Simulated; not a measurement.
## Run report: SiH5ClO, molecular dynamics (part 1 of 3)

SiH5ClO, computed with RKS PBE/def2-SVP.

It belongs to a series of runs on one base structure; here: dynamics from the highest image of the converged band.

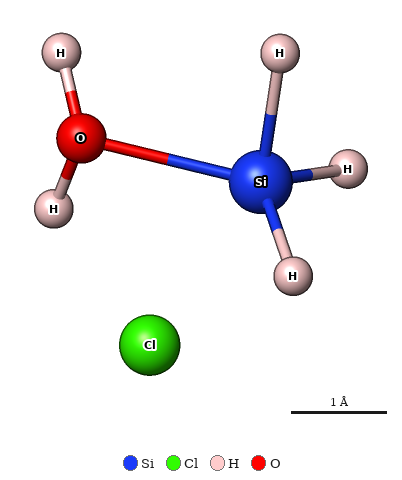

*The starting structure (ball-and-stick view, seen at an oblique angle).*

### Input file
```yaml
crystal:
  periodic: [false, false, false]
  atoms:
    - { symbol: Si, position_ang: [-0.195135, 0.095814, -0.106547] }
    - { symbol: Cl, position_ang: [0.008645, 0.717434, 2.257506] }
    - { symbol: H, position_ang: [1.083922, -0.666222, 0.078482] }
    - { symbol: H, position_ang: [-0.12145, 1.528107, -0.523615] }
    - { symbol: H, position_ang: [-0.776115, -0.612659, -1.328898] }
    - { symbol: O, position_ang: [-1.890779, -0.325763, 0.743253] }
    - { symbol: H, position_ang: [-2.190242, -1.253169, 0.635501] }
    - { symbol: H, position_ang: [-1.575846, -0.113242, 1.71202] }
basis:
  gaussian: { orbitals: def2-SVP }
hamiltonian:
  xc: pbe
md:
  timestep: 0.5
  n_steps: 200
  ensemble: nve
  temperature: 300.0
  initial_velocities: maxwell_boltzmann
  seed: 3093
```

Machine: 1 thread of Arm Neoverse V1, 24 GiB of memory available, shared host.

Run as:
```bash
dft run input.yaml --threads 1 --pin off --max-ram 2048MiB --backend cpu --events-out ev --progress --plain --runs-dir out
```

### Output
```
Engine: dft, aarch64-unknown-linux-gnu
Functional definition: PBE
  parameter kappa = 0.804
  parameter beta = 0.06672455060314922
  exchange = pbe_x(kappa = kappa, mu = beta*pi^2/3)
  correlation = pbe_c(beta = beta)
824 factors; their error is unknown
mean field evaluation 1: about -22505.7266 eV, gradient 4.3e1 eV
mean field evaluation 2: about -22497.2290 eV, gradient 8.1e1 eV
mean field evaluation 4: about -22509.1628 eV, gradient 3.7e0 eV
mean field evaluation 8: about -22509.2026 eV, gradient 3.6e-2 eV
mean field evaluation 16: about -22509.1511 eV, gradient 5.0e-5 eV
mean field -22509.15109752 eV, -827.1960455832 hartree, gradient 5.0e-5 eV, S^2 0.000000; 0 other end points of the search recorded, 0 dependent functions left out
the calculation of the forces begins
reference -22509.15112743 eV, -827.1960466824 hartree; 22, 22 occupied and 53, 53 virtual orbitals, 824 factors
md step     0: t =     0.00 fs  T =   300.0 K  F+E_penalty+E_count = -22509.15109752 eV  E_kin = 0.232668 eV  conserved = -22508.91842952 eV  (24 SCF iters)
these checks for a lower state are left out or cut short: starts, cluster_reference, orbital_swaps, neighbouring_geometries, increment
824 factors; their error is unknown
mean field -22509.14951533 eV, -827.1959874389 hartree, gradient 1.4e-5 eV, S^2 0.000000; 0 other end points of the search recorded, 0 dependent functions left out
the calculation of the forces begins
reference -22509.14954521 eV, -827.1959885368 hartree; 22, 22 occupied and 53, 53 virtual orbitals, 824 factors
md step     1: t =     0.50 fs  T =   298.0 K  F+E_penalty+E_count = -22509.14951533 eV  E_kin = 0.231087 eV  conserved = -22508.91842807 eV  (27 SCF iters)
[... from here on the SCF iterations and repeated set-up lines of each step are left out, up to the last step ...]
md step     2: t =     1.00 fs  T =   292.9 K  F+E_penalty+E_count = -22509.14560841 eV  E_kin = 0.227194 eV  conserved = -22508.91841451 eV  (27 SCF iters)
md step     3: t =     1.50 fs  T =   285.3 K  F+E_penalty+E_count = -22509.13961770 eV  E_kin = 0.221229 eV  conserved = -22508.91838867 eV  (27 SCF iters)
md step     4: t =     2.00 fs  T =   275.4 K  F+E_penalty+E_count = -22509.13197452 eV  E_kin = 0.213621 eV  conserved = -22508.91835328 eV  (27 SCF iters)
md step     5: t =     2.50 fs  T =   264.2 K  F+E_penalty+E_count = -22509.12325491 eV  E_kin = 0.204941 eV  conserved = -22508.91831348 eV  (27 SCF iters)
md step     6: t =     3.00 fs  T =   252.5 K  F+E_penalty+E_count = -22509.11409771 eV  E_kin = 0.195822 eV  conserved = -22508.91827567 eV  (27 SCF iters)
md step     7: t =     3.50 fs  T =   240.9 K  F+E_penalty+E_count = -22509.10510443 eV  E_kin = 0.186859 eV  conserved = -22508.91824567 eV  (27 SCF iters)
md step     8: t =     4.00 fs  T =   230.2 K  F+E_penalty+E_count = -22509.09674890 eV  E_kin = 0.178522 eV  conserved = -22508.91822712 eV  (27 SCF iters)
md step     9: t =     4.50 fs  T =   220.6 K  F+E_penalty+E_count = -22509.08932194 eV  E_kin = 0.171102 eV  conserved = -22508.91822038 eV  (26 SCF iters)
md step    10: t =     5.00 fs  T =   212.4 K  F+E_penalty+E_count = -22509.08292606 eV  E_kin = 0.164703 eV  conserved = -22508.91822294 eV  (27 SCF iters)
md step    11: t =     5.50 fs  T =   205.4 K  F+E_penalty+E_count = -22509.07751690 eV  E_kin = 0.159287 eV  conserved = -22508.91823037 eV  (27 SCF iters)
md step    12: t =     6.00 fs  T =   199.5 K  F+E_penalty+E_count = -22509.07297379 eV  E_kin = 0.154736 eV  conserved = -22508.91823798 eV  (27 SCF iters)
md step    13: t =     6.50 fs  T =   194.6 K  F+E_penalty+E_count = -22509.06917366 eV  E_kin = 0.150931 eV  conserved = -22508.91824252 eV  (27 SCF iters)
md step    14: t =     7.00 fs  T =   190.6 K  F+E_penalty+E_count = -22509.06604306 eV  E_kin = 0.147800 eV  conserved = -22508.91824301 eV  (27 SCF iters)
md step    15: t =     7.50 fs  T =   187.4 K  F+E_penalty+E_count = -22509.06357411 eV  E_kin = 0.145333 eV  conserved = -22508.91824076 eV  (27 SCF iters)
md step    16: t =     8.00 fs  T =   185.1 K  F+E_penalty+E_count = -22509.06180424 eV  E_kin = 0.143566 eV  conserved = -22508.91823849 eV  (27 SCF iters)
md step    17: t =     8.50 fs  T =   183.8 K  F+E_penalty+E_count = -22509.06077284 eV  E_kin = 0.142534 eV  conserved = -22508.91823914 eV  (25 SCF iters)
md step    18: t =     9.00 fs  T =   183.4 K  F+E_penalty+E_count = -22509.06047533 eV  E_kin = 0.142230 eV  conserved = -22508.91824505 eV  (27 SCF iters)
md step    19: t =     9.50 fs  T =   183.8 K  F+E_penalty+E_count = -22509.06083185 eV  E_kin = 0.142576 eV  conserved = -22508.91825575 eV  (27 SCF iters)
md step    20: t =    10.00 fs  T =   184.9 K  F+E_penalty+E_count = -22509.06168534 eV  E_kin = 0.143416 eV  conserved = -22508.91826932 eV  (27 SCF iters)
md step    21: t =    10.50 fs  T =   186.4 K  F+E_penalty+E_count = -22509.06282440 eV  E_kin = 0.144541 eV  conserved = -22508.91828384 eV  (27 SCF iters)
md step    22: t =    11.00 fs  T =   187.9 K  F+E_penalty+E_count = -22509.06401867 eV  E_kin = 0.145722 eV  conserved = -22508.91829692 eV  (27 SCF iters)
md step    23: t =    11.50 fs  T =   189.2 K  F+E_penalty+E_count = -22509.06505680 eV  E_kin = 0.146750 eV  conserved = -22508.91830679 eV  (27 SCF iters)
md step    24: t =    12.00 fs  T =   190.1 K  F+E_penalty+E_count = -22509.06577430 eV  E_kin = 0.147462 eV  conserved = -22508.91831271 eV  (27 SCF iters)
md step    25: t =    12.50 fs  T =   190.5 K  F+E_penalty+E_count = -22509.06606653 eV  E_kin = 0.147752 eV  conserved = -22508.91831469 eV  (27 SCF iters)
md step    26: t =    13.00 fs  T =   190.3 K  F+E_penalty+E_count = -22509.06588876 eV  E_kin = 0.147575 eV  conserved = -22508.91831326 eV  (27 SCF iters)
md step    27: t =    13.50 fs  T =   189.5 K  F+E_penalty+E_count = -22509.06524789 eV  E_kin = 0.146938 eV  conserved = -22508.91830940 eV  (27 SCF iters)
md step    28: t =    14.00 fs  T =   188.1 K  F+E_penalty+E_count = -22509.06418960 eV  E_kin = 0.145887 eV  conserved = -22508.91830247 eV  (27 SCF iters)
md step    29: t =    14.50 fs  T =   186.3 K  F+E_penalty+E_count = -22509.06279436 eV  E_kin = 0.144499 eV  conserved = -22508.91829490 eV  (28 SCF iters)
md step    30: t =    15.00 fs  T =   184.2 K  F+E_penalty+E_count = -22509.06116664 eV  E_kin = 0.142881 eV  conserved = -22508.91828581 eV  (28 SCF iters)
md step    31: t =    15.50 fs  T =   182.0 K  F+E_penalty+E_count = -22509.05943753 eV  E_kin = 0.141162 eV  conserved = -22508.91827537 eV  (28 SCF iters)
md step    32: t =    16.00 fs  T =   179.9 K  F+E_penalty+E_count = -22509.05776032 eV  E_kin = 0.139496 eV  conserved = -22508.91826425 eV  (28 SCF iters)
md step    33: t =    16.50 fs  T =   178.0 K  F+E_penalty+E_count = -22509.05629877 eV  E_kin = 0.138045 eV  conserved = -22508.91825408 eV  (28 SCF iters)
md step    34: t =    17.00 fs  T =   176.6 K  F+E_penalty+E_count = -22509.05520295 eV  E_kin = 0.136956 eV  conserved = -22508.91824691 eV  (28 SCF iters)
md step    35: t =    17.50 fs  T =   175.8 K  F+E_penalty+E_count = -22509.05457743 eV  E_kin = 0.136333 eV  conserved = -22508.91824468 eV  (28 SCF iters)
md step    36: t =    18.00 fs  T =   175.6 K  F+E_penalty+E_count = -22509.05445182 eV  E_kin = 0.136203 eV  conserved = -22508.91824836 eV  (25 SCF iters)
md step    37: t =    18.50 fs  T =   176.0 K  F+E_penalty+E_count = -22509.05476641 eV  E_kin = 0.136509 eV  conserved = -22508.91825754 eV  (28 SCF iters)
md step    38: t =    19.00 fs  T =   176.8 K  F+E_penalty+E_count = -22509.05538005 eV  E_kin = 0.137110 eV  conserved = -22508.91827039 eV  (28 SCF iters)
md step    39: t =    19.50 fs  T =   177.7 K  F+E_penalty+E_count = -22509.05609759 eV  E_kin = 0.137813 eV  conserved = -22508.91828463 eV  (28 SCF iters)
md step    40: t =    20.00 fs  T =   178.5 K  F+E_penalty+E_count = -22509.05670472 eV  E_kin = 0.138406 eV  conserved = -22508.91829832 eV  (27 SCF iters)
md step    41: t =    20.50 fs  T =   178.8 K  F+E_penalty+E_count = -22509.05699766 eV  E_kin = 0.138687 eV  conserved = -22508.91831042 eV  (27 SCF iters)
md step    42: t =    21.00 fs  T =   178.6 K  F+E_penalty+E_count = -22509.05679931 eV  E_kin = 0.138479 eV  conserved = -22508.91832053 eV  (27 SCF iters)
md step    43: t =    21.50 fs  T =   177.5 K  F+E_penalty+E_count = -22509.05596426 eV  E_kin = 0.137636 eV  conserved = -22508.91832852 eV  (27 SCF iters)
md step    44: t =    22.00 fs  T =   175.4 K  F+E_penalty+E_count = -22509.05438012 eV  E_kin = 0.136046 eV  conserved = -22508.91833389 eV  (27 SCF iters)
md step    45: t =    22.50 fs  T =   172.3 K  F+E_penalty+E_count = -22509.05197628 eV  E_kin = 0.133640 eV  conserved = -22508.91833580 eV  (27 SCF iters)
md step    46: t =    23.00 fs  T =   168.2 K  F+E_penalty+E_count = -22509.04874349 eV  E_kin = 0.130412 eV  conserved = -22508.91833104 eV  (27 SCF iters)
md step    47: t =    23.50 fs  T =   163.0 K  F+E_penalty+E_count = -22509.04477091 eV  E_kin = 0.126453 eV  conserved = -22508.91831794 eV  (27 SCF iters)
md step    48: t =    24.00 fs  T =   157.3 K  F+E_penalty+E_count = -22509.04027964 eV  E_kin = 0.121984 eV  conserved = -22508.91829567 eV  (27 SCF iters)
md step    49: t =    24.50 fs  T =   151.3 K  F+E_penalty+E_count = -22509.03564151 eV  E_kin = 0.117378 eV  conserved = -22508.91826371 eV  (27 SCF iters)
md step    50: t =    25.00 fs  T =   145.9 K  F+E_penalty+E_count = -22509.03137026 eV  E_kin = 0.113144 eV  conserved = -22508.91822621 eV  (27 SCF iters)
md step    51: t =    25.50 fs  T =   141.7 K  F+E_penalty+E_count = -22509.02806339 eV  E_kin = 0.109874 eV  conserved = -22508.91818914 eV  (27 SCF iters)
md step    52: t =    26.00 fs  T =   139.4 K  F+E_penalty+E_count = -22509.02630880 eV  E_kin = 0.108149 eV  conserved = -22508.91815961 eV  (28 SCF iters)
md step    53: t =    26.50 fs  T =   139.8 K  F+E_penalty+E_count = -22509.02657334 eV  E_kin = 0.108430 eV  conserved = -22508.91814381 eV  (28 SCF iters)
md step    54: t =    27.00 fs  T =   143.1 K  F+E_penalty+E_count = -22509.02910669 eV  E_kin = 0.110962 eV  conserved = -22508.91814494 eV  (28 SCF iters)
md step    55: t =    27.50 fs  T =   149.2 K  F+E_penalty+E_count = -22509.03389155 eV  E_kin = 0.115729 eV  conserved = -22508.91816220 eV  (25 SCF iters)
md step    56: t =    28.00 fs  T =   157.9 K  F+E_penalty+E_count = -22509.04065581 eV  E_kin = 0.122464 eV  conserved = -22508.91819132 eV  (28 SCF iters)
md step    57: t =    28.50 fs  T =   168.5 K  F+E_penalty+E_count = -22509.04893980 eV  E_kin = 0.130714 eV  conserved = -22508.91822611 eV  (28 SCF iters)
md step    58: t =    29.00 fs  T =   180.4 K  F+E_penalty+E_count = -22509.05819290 eV  E_kin = 0.139932 eV  conserved = -22508.91826061 eV  (28 SCF iters)
md step    59: t =    29.50 fs  T =   192.9 K  F+E_penalty+E_count = -22509.06786749 eV  E_kin = 0.149577 eV  conserved = -22508.91829063 eV  (28 SCF iters)
md step    60: t =    30.00 fs  T =   205.2 K  F+E_penalty+E_count = -22509.07748371 eV  E_kin = 0.159170 eV  conserved = -22508.91831342 eV  (28 SCF iters)
md step    61: t =    30.50 fs  T =   217.0 K  F+E_penalty+E_count = -22509.08666147 eV  E_kin = 0.168330 eV  conserved = -22508.91833134 eV  (28 SCF iters)
md step    62: t =    31.00 fs  T =   227.9 K  F+E_penalty+E_count = -22509.09510986 eV  E_kin = 0.176765 eV  conserved = -22508.91834468 eV  (28 SCF iters)
md step    63: t =    31.50 fs  T =   237.6 K  F+E_penalty+E_count = -22509.10260991 eV  E_kin = 0.184255 eV  conserved = -22508.91835461 eV  (28 SCF iters)
md step    64: t =    32.00 fs  T =   245.8 K  F+E_penalty+E_count = -22509.10899392 eV  E_kin = 0.190632 eV  conserved = -22508.91836161 eV  (28 SCF iters)
md step    65: t =    32.50 fs  T =   252.4 K  F+E_penalty+E_count = -22509.11413961 eV  E_kin = 0.195775 eV  conserved = -22508.91836485 eV  (28 SCF iters)
md step    66: t =    33.00 fs  T =   257.4 K  F+E_penalty+E_count = -22509.11798365 eV  E_kin = 0.199621 eV  conserved = -22508.91836248 eV  (28 SCF iters)
md step    67: t =    33.50 fs  T =   260.7 K  F+E_penalty+E_count = -22509.12054928 eV  E_kin = 0.202197 eV  conserved = -22508.91835277 eV  (28 SCF iters)
md step    68: t =    34.00 fs  T =   262.6 K  F+E_penalty+E_count = -22509.12197412 eV  E_kin = 0.203639 eV  conserved = -22508.91833537 eV  (28 SCF iters)
md step    69: t =    34.50 fs  T =   263.3 K  F+E_penalty+E_count = -22509.12252010 eV  E_kin = 0.204209 eV  conserved = -22508.91831112 eV  (27 SCF iters)
md step    70: t =    35.00 fs  T =   263.4 K  F+E_penalty+E_count = -22509.12255629 eV  E_kin = 0.204273 eV  conserved = -22508.91828350 eV  (27 SCF iters)
md step    71: t =    35.50 fs  T =   263.4 K  F+E_penalty+E_count = -22509.12250770 eV  E_kin = 0.204251 eV  conserved = -22508.91825700 eV  (27 SCF iters)
md step    72: t =    36.00 fs  T =   263.7 K  F+E_penalty+E_count = -22509.12278575 eV  E_kin = 0.204550 eV  conserved = -22508.91823587 eV  (27 SCF iters)
md step    73: t =    36.50 fs  T =   265.0 K  F+E_penalty+E_count = -22509.12372181 eV  E_kin = 0.205499 eV  conserved = -22508.91822265 eV  (27 SCF iters)
md step    74: t =    37.00 fs  T =   267.3 K  F+E_penalty+E_count = -22509.12552792 eV  E_kin = 0.207311 eV  conserved = -22508.91821716 eV  (25 SCF iters)
md step    75: t =    37.50 fs  T =   270.9 K  F+E_penalty+E_count = -22509.12829839 eV  E_kin = 0.210081 eV  conserved = -22508.91821690 eV  (27 SCF iters)
md step    76: t =    38.00 fs  T =   275.7 K  F+E_penalty+E_count = -22509.13204781 eV  E_kin = 0.213830 eV  conserved = -22508.91821831 eV  (27 SCF iters)
md step    77: t =    38.50 fs  T =   281.8 K  F+E_penalty+E_count = -22509.13676731 eV  E_kin = 0.218548 eV  conserved = -22508.91821938 eV  (27 SCF iters)
md step    78: t =    39.00 fs  T =   289.1 K  F+E_penalty+E_count = -22509.14246735 eV  E_kin = 0.224251 eV  conserved = -22508.91821676 eV  (27 SCF iters)
md step    79: t =    39.50 fs  T =   297.8 K  F+E_penalty+E_count = -22509.14920314 eV  E_kin = 0.230991 eV  conserved = -22508.91821247 eV  (27 SCF iters)
md step    80: t =    40.00 fs  T =   308.0 K  F+E_penalty+E_count = -22509.15705515 eV  E_kin = 0.238846 eV  conserved = -22508.91820910 eV  (27 SCF iters)
md step    81: t =    40.50 fs  T =   319.6 K  F+E_penalty+E_count = -22509.16608882 eV  E_kin = 0.247879 eV  conserved = -22508.91820983 eV  (27 SCF iters)
md step    82: t =    41.00 fs  T =   332.8 K  F+E_penalty+E_count = -22509.17630435 eV  E_kin = 0.258087 eV  conserved = -22508.91821705 eV  (27 SCF iters)
md step    83: t =    41.50 fs  T =   347.3 K  F+E_penalty+E_count = -22509.18759777 eV  E_kin = 0.269366 eV  conserved = -22508.91823150 eV  (27 SCF iters)
md step    84: t =    42.00 fs  T =   363.0 K  F+E_penalty+E_count = -22509.19974802 eV  E_kin = 0.281496 eV  conserved = -22508.91825186 eV  (27 SCF iters)
md step    85: t =    42.50 fs  T =   379.3 K  F+E_penalty+E_count = -22509.21243688 eV  E_kin = 0.294162 eV  conserved = -22508.91827502 eV  (27 SCF iters)
md step    86: t =    43.00 fs  T =   395.8 K  F+E_penalty+E_count = -22509.22529742 eV  E_kin = 0.307000 eV  conserved = -22508.91829694 eV  (27 SCF iters)
md step    87: t =    43.50 fs  T =   412.2 K  F+E_penalty+E_count = -22509.23797851 eV  E_kin = 0.319665 eV  conserved = -22508.91831348 eV  (27 SCF iters)
md step    88: t =    44.00 fs  T =   427.9 K  F+E_penalty+E_count = -22509.25020897 eV  E_kin = 0.331887 eV  conserved = -22508.91832180 eV  (27 SCF iters)
md step    89: t =    44.50 fs  T =   442.9 K  F+E_penalty+E_count = -22509.26184376 eV  E_kin = 0.343523 eV  conserved = -22508.91832091 eV  (27 SCF iters)
md step    90: t =    45.00 fs  T =   457.2 K  F+E_penalty+E_count = -22509.27288105 eV  E_kin = 0.354570 eV  conserved = -22508.91831103 eV  (27 SCF iters)
```

Run time: the PBE/def2-SVP dynamics run behind this (8 atoms in its input) took 5.9 min of wall time on one thread of Arm Neoverse V1. The machine was shared, so the time is rough. The program was a development build.
